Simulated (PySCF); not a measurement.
Geometry relaxation of GaBCl$_{5}$O (charge −1)

The run: geometry relaxation of GaBCl$_{5}$O, charge −1. Method and program: PBE0-D3(BJ)/def2-SVP geometry optimisation, gas phase (PySCF 2.14.0).

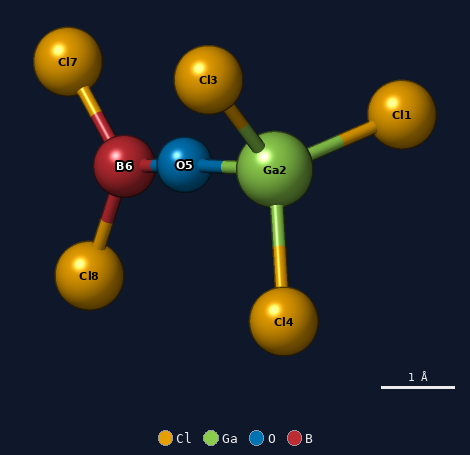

Figure 1. The starting structure (ball-and-stick view, seen at a tilt; atoms are numbered from 1 in the order of the input). Sticks mark near contacts. Bond lengths as drawn: B–Cl 1.75 to 1.78 Å, B–O 1.26 Å, Cl–Ga 2.11 to 2.17 Å and Ga–O 1.89 Å.

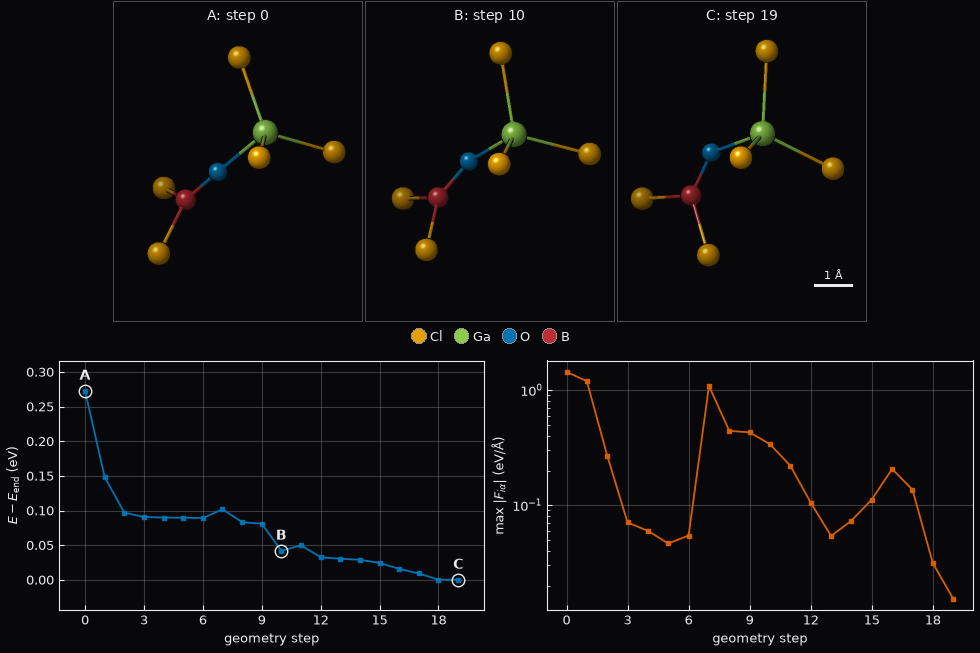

Figure 2. Frames of the relaxation (ball-and-stick view, seen at a tilt) above the curves, on which the letters mark them (steps are counted from 0).

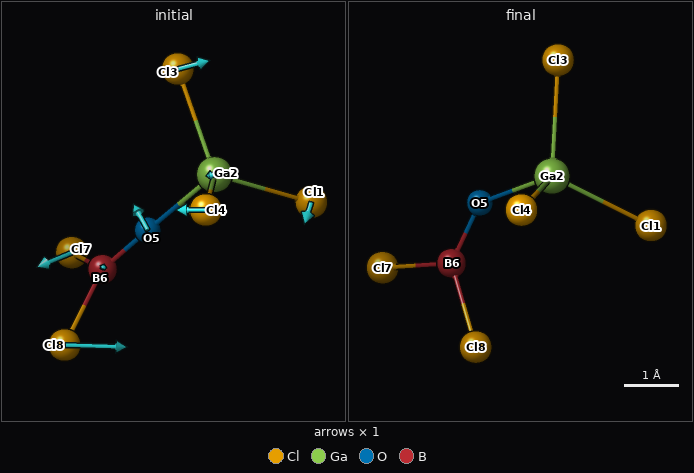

Figure 3. Before (left) and after (right) the relaxation, at one scale (ball-and-stick view, seen at a tilt). The teal arrows give the displacements, at true length. The largest move after the best rigid fit is that of Cl8, 1.21 Å. Largest moves by element: Cl 1.21 Å, O 0.66 Å, Ga 0.19 Å, B 0.13 Å. Distances before and after: Cl1–Ga2 2.106 → 2.192 Å, Ga2–Cl3 2.132 → 2.191 Å, B6–Cl7 1.753 → 1.800 Å, O5–B6 1.264 → 1.297 Å. Among the angles that change: Ga2–O5–B6 177.1° → 133.7°, Cl1–Ga2–O5 102.7° → 107.9°, Cl1–Ga2–Cl3 116.0° → 111.1°. The energy falls by 0.273 eV in 19 geometry steps. Largest force component: 1.4 eV/Å at the start, 0.015 eV/Å at the end. (Atoms are counted from 1 in the order of the input.)

The input that produced these results follows, with the program's output.

Input
```
{"job": {"xc": "PBE0", "basis": "def2-SVP", "d3": "d3bj", "grid": 2, "kind": "geom", "shake": 0.01}, "charge": -1, "multiplicity": 1}
Cl     0.486723     2.575590     1.076745
Ga     0.733396     0.486299     1.178082
Cl    -0.234981    -0.492114     2.805835
Cl     2.764845    -0.172435     0.807640
O     -0.253157    -0.122147    -0.316101
B     -0.857043    -0.547440    -1.341948
Cl    -2.604776    -0.628014    -1.457061
Cl     0.011069    -1.128293    -2.781092
```

The first line tells a small driver script what to run in PySCF; the rest is the geometry in Å.

Command:
```bash
OMP_NUM_THREADS=1 python <driver script> task.json out
```

Log
```
step   0  E = -4324.24156322  max force = 0.028008
step   1  E = -4324.24613975  max force = 0.023218
step   2  E = -4324.24802923  max force = 0.005253
step   3  E = -4324.24825819  max force = 0.001377
step   4  E = -4324.24828609  max force = 0.001166
step   5  E = -4324.24829633  max force = 0.000904
step   6  E = -4324.24831307  max force = 0.001061
step   7  E = -4324.24785317  max force = 0.021134
step   8  E = -4324.24853289  max force = 0.008600
step   9  E = -4324.24861706  max force = 0.008351
step  10  E = -4324.25004869  max force = 0.006586
step  11  E = -4324.24976171  max force = 0.004276
step  12  E = -4324.25039208  max force = 0.002049
step  13  E = -4324.25047233  max force = 0.001051
step  14  E = -4324.25052716  max force = 0.001428
step  15  E = -4324.25069302  max force = 0.002178
step  16  E = -4324.25101383  max force = 0.004012
step  17  E = -4324.25125368  max force = 0.002653
step  18  E = -4324.25158346  max force = 0.000611
step  19  E = -4324.25159047  max force = 0.000299
optimisation converged
```

Trajectory as extended XYZ (Å, eV, eV/Å), 13 of the 20 frames kept, from step=0 to step=19
```
8
Properties=species:S:1:pos:R:3:forces:R:3 step=0 energy=-117668.60642
Cl    0.4867    2.5756    1.0768   -0.0637   1.3593   0.1101
Ga    0.7334    0.4863    1.1781   -0.2268  -1.0477  -1.2622
Cl   -0.2350   -0.4921    2.8058   -0.2646  -0.3276   0.7978
Cl    2.7649   -0.1724    0.8076    0.3626  -0.0687   0.0923
O    -0.2532   -0.1221   -0.3161    0.8323   0.6043   1.4402
B    -0.8570   -0.5474   -1.3419    0.2795  -0.2160  -0.3952
Cl   -2.6048   -0.6280   -1.4571   -1.2512  -0.0514  -0.1142
Cl    0.0111   -1.1283   -2.7811    0.3319  -0.2523  -0.6688
8
Properties=species:S:1:pos:R:3:forces:R:3 step=2 energy=-117668.78237
Cl    0.5317    2.8980    1.4477    0.0135  -0.2701  -0.0273
Ga    0.7311    0.6973    1.4277    0.0099   0.1514   0.2176
Cl   -0.1585   -0.2099    3.2314    0.0750   0.0825  -0.1927
Cl    2.8310    0.0903    1.2083   -0.1084   0.0184  -0.0184
O    -0.2239    0.0773   -0.0253    0.0028   0.0255   0.0373
B    -0.8204   -0.3646   -1.0745   -0.1753  -0.0159  -0.0228
Cl   -2.6230   -0.4509   -1.2068    0.1507   0.0130   0.0235
Cl    0.0475   -0.9489   -2.5357    0.0317  -0.0048  -0.0172
8
Properties=species:S:1:pos:R:3:forces:R:3 step=3 energy=-117668.78860
Cl    0.5308    2.8848    1.4425    0.0019  -0.0708  -0.0135
Ga    0.7310    0.6988    1.4343   -0.0259   0.0483   0.0325
Cl   -0.1556   -0.2048    3.2254    0.0106   0.0120  -0.0426
Cl    2.8198    0.0861    1.1972    0.0007  -0.0092  -0.0160
O    -0.2285    0.0795   -0.0200    0.0090   0.0206   0.0431
B    -0.8213   -0.3628   -1.0715   -0.0292   0.0131   0.0331
Cl   -2.6162   -0.4494   -1.2057    0.0043  -0.0022  -0.0044
Cl    0.0555   -0.9437   -2.5293    0.0285  -0.0118  -0.0321
8
Properties=species:S:1:pos:R:3:forces:R:3 step=5 energy=-117668.78964
Cl    0.5338    2.8791    1.4365    0.0011   0.0292   0.0020
Ga    0.7297    0.7002    1.4389    0.0200  -0.0156  -0.0265
Cl   -0.1519   -0.2025    3.2268   -0.0070  -0.0094   0.0211
Cl    2.8108    0.0727    1.1736    0.0113  -0.0043   0.0013
O    -0.2395    0.0848   -0.0087   -0.0423   0.0010   0.0054
B    -0.8234   -0.3587   -1.0646    0.0465  -0.0003  -0.0023
Cl   -2.6153   -0.4524   -1.2117   -0.0145  -0.0066  -0.0136
Cl    0.0714   -0.9346   -2.5180   -0.0150   0.0061   0.0126
8
Properties=species:S:1:pos:R:3:forces:R:3 step=6 energy=-117668.79009
Cl    0.5396    2.8797    1.4361    0.0023   0.0298   0.0055
Ga    0.7289    0.7004    1.4399    0.0393  -0.0274  -0.0282
Cl   -0.1465   -0.2006    3.2321   -0.0022  -0.0036   0.0169
Cl    2.8064    0.0634    1.1592   -0.0029   0.0028   0.0080
O    -0.2499    0.0878   -0.0022   -0.0545   0.0042   0.0145
B    -0.8259   -0.3569   -1.0616    0.0488  -0.0111  -0.0319
Cl   -2.6169   -0.4569   -1.2196   -0.0059  -0.0060  -0.0113
Cl    0.0796   -0.9284   -2.5112   -0.0247   0.0113   0.0264
8
Properties=species:S:1:pos:R:3:forces:R:3 step=8 energy=-117668.79608
Cl    0.6392    2.8843    1.4191    0.0211   0.0023   0.0482
Ga    0.7177    0.6990    1.4467    0.2842  -0.2022  -0.0647
Cl   -0.0577   -0.1721    3.3082    0.0690   0.0905  -0.0834
Cl    2.7218   -0.0872    0.9427   -0.2045   0.1269   0.1324
O    -0.4140    0.1332    0.1005   -0.2116   0.0381   0.1420
B    -0.8618   -0.3257   -1.0108    0.0812  -0.1404  -0.4422
Cl   -2.6290   -0.5271   -1.3353    0.1330   0.0125   0.0464
Cl    0.1993   -0.8158   -2.3982   -0.1723   0.0723   0.2214
8
Properties=species:S:1:pos:R:3:forces:R:3 step=10 energy=-117668.83732
Cl    0.7442    2.8611    1.3420    0.0112   0.0612  -0.0229
Ga    0.6914    0.6757    1.3978    0.0822  -0.0298   0.0051
Cl    0.0183   -0.0723    3.3367   -0.0319  -0.0228   0.1129
Cl    2.6229   -0.2053    0.8639    0.0068   0.0018  -0.0250
O    -0.6262    0.1447    0.2028   -0.1389   0.1345   0.3387
B    -0.8948   -0.3082   -0.9706    0.0091  -0.1246  -0.2588
Cl   -2.5847   -0.6341   -1.4957   -0.0593   0.0114   0.0242
Cl    0.3445   -0.6731   -2.2041    0.1208  -0.0318  -0.1742
8
Properties=species:S:1:pos:R:3:forces:R:3 step=11 energy=-117668.82951
Cl    0.7991    2.8305    1.2603    0.0115   0.0589  -0.0404
Ga    0.6594    0.6487    1.3659    0.0134   0.0510   0.1087
Cl    0.0866   -0.0207    3.3659   -0.0271  -0.0293   0.1371
Cl    2.5229   -0.3116    0.7513    0.0690  -0.0271   0.0236
O    -0.7816    0.1550    0.2886    0.0436   0.0517   0.2013
B    -0.9032   -0.2847   -0.9203   -0.1194  -0.0749  -0.2052
Cl   -2.5223   -0.6847   -1.5942   -0.0693  -0.0090  -0.0051
Cl    0.4545   -0.5440   -2.0446    0.0784  -0.0213  -0.2199
8
Properties=species:S:1:pos:R:3:forces:R:3 step=13 energy=-117668.84885
Cl    0.7870    2.8384    1.2688    0.0059   0.0140  -0.0065
Ga    0.6776    0.6539    1.3960   -0.0197   0.0022   0.0009
Cl    0.0567   -0.0222    3.3863   -0.0079   0.0096   0.0100
Cl    2.5723   -0.2813    0.8255   -0.0009  -0.0163  -0.0072
O    -0.7057    0.1369    0.2520    0.0308  -0.0540  -0.0061
B    -0.8991   -0.2983   -0.9528   -0.0113   0.0436   0.0136
Cl   -2.5628   -0.6680   -1.5365   -0.0027  -0.0087   0.0045
Cl    0.3895   -0.5709   -2.1665    0.0058   0.0095  -0.0093
8
Properties=species:S:1:pos:R:3:forces:R:3 step=14 energy=-117668.85034
Cl    0.7925    2.8322    1.2490    0.0069   0.0063   0.0048
Ga    0.6787    0.6489    1.4018   -0.0098   0.0047  -0.0213
Cl    0.0579   -0.0069    3.3998   -0.0020   0.0161  -0.0122
Cl    2.5673   -0.2989    0.8293   -0.0041  -0.0143   0.0063
O    -0.6996    0.1258    0.2552    0.0126  -0.0734  -0.0041
B    -0.8992   -0.2982   -0.9526    0.0110   0.0687   0.0059
Cl   -2.5646   -0.6740   -1.5275    0.0026  -0.0155   0.0038
Cl    0.3825   -0.5403   -2.1823   -0.0172   0.0073   0.0168
8
Properties=species:S:1:pos:R:3:forces:R:3 step=16 energy=-117668.86358
Cl    0.9188    2.7025    0.9222    0.0050  -0.0695   0.0898
Ga    0.6870    0.5735    1.4220    0.0942   0.0872  -0.1475
Cl    0.1131    0.2620    3.5179   -0.0114   0.0171  -0.1161
Cl    2.4689   -0.5949    0.9092    0.0090   0.0050   0.0595
O    -0.7017   -0.0439    0.3391   -0.1061  -0.1424  -0.0117
B    -0.9186   -0.2703   -0.9195    0.0664   0.2063  -0.0153
Cl   -2.5359   -0.8272   -1.4849    0.0412  -0.0446   0.0003
Cl    0.2839   -0.0131   -2.2332   -0.0984  -0.0591   0.1410
8
Properties=species:S:1:pos:R:3:forces:R:3 step=17 energy=-117668.87011
Cl    0.9357    2.6908    0.8985    0.0048  -0.0648   0.0732
Ga    0.6889    0.5679    1.4134    0.0859   0.0763  -0.1190
Cl    0.1100    0.2866    3.5109   -0.0161   0.0137  -0.0828
Cl    2.4651   -0.6193    0.9249    0.0070   0.0088   0.0397
O    -0.7096   -0.0607    0.3486   -0.0917  -0.0984   0.0081
B    -0.9237   -0.2632   -0.9144    0.0521   0.1364  -0.0152
Cl   -2.5268   -0.8484   -1.4902    0.0289  -0.0297  -0.0008
Cl    0.2757    0.0349   -2.2188   -0.0709  -0.0423   0.0968
8
Properties=species:S:1:pos:R:3:forces:R:3 step=19 energy=-117668.87928
Cl    0.9822    2.6670    0.8591    0.0068  -0.0053   0.0022
Ga    0.6972    0.5584    1.3846    0.0111  -0.0001  -0.0056
Cl    0.0909    0.3408    3.4792   -0.0102   0.0028   0.0118
Cl    2.4642   -0.6628    0.9535   -0.0015   0.0056  -0.0081
O    -0.7343   -0.0974    0.3738   -0.0046   0.0064   0.0053
B    -0.9375   -0.2517   -0.8978   -0.0031  -0.0154   0.0033
Cl   -2.5028   -0.9018   -1.5042   -0.0021  -0.0011   0.0007
Cl    0.2555    0.1361   -2.1755    0.0036   0.0070  -0.0096
```

Summary

- outcome: converged
- total energy: −4324.251590 hartree
- point group: C1
- hardware: 1 CPU thread, shared host
- wall time: 7.9 min
- peak memory: 0.74 GiB

Hardware: one thread of Arm Neoverse V1. The machine was shared with other jobs.
